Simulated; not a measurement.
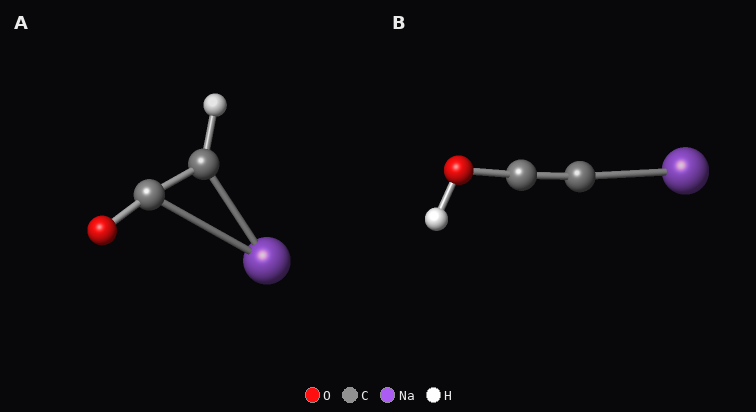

2 stationary structures of one formula. Geometries: PBE0-D4/def2-TZVP. Electronic energies: RHF-CCSD(T) (frozen core)/def2-TZVPP, without zero-point energy. No frequency run is at hand to confirm each as a minimum.

### Which structure is the most stable?

A is lowest (Cs); B lies 35.2 kcal/mol above it.

Give E(B) − E(A) in kcal/mol at these levels too: r2SCAN-D4/def2-TZVPP; PBE0-D4/def2-TZVP; RHF-CCSD(T) (frozen core)/def2-TZVPP; ωB97M-V/def2-TZVPP; PBE0-D4/def2-TZVPP; PBE-D4/def2-TZVPP; B3LYP-D4/def2-TZVPP.

```tsv
level	E(B) − E(A) (kcal/mol)
r2SCAN-D4/def2-TZVPP	+42.7
PBE0-D4/def2-TZVP	+41.0
RHF-CCSD(T) (frozen core)/def2-TZVPP	+35.2
ωB97M-V/def2-TZVPP	+36.9
PBE0-D4/def2-TZVPP	+40.2
PBE-D4/def2-TZVPP	+42.3
B3LYP-D4/def2-TZVPP	+40.0
```

Cost: 14 timed runs behind this (inputs of 5 atoms) needed 0.55 to 7.5 s of wall time each (median 1 s), on 2 threads of AMD EPYC 9R45. The hosts were shared, so the times are rough. The program was a development build.
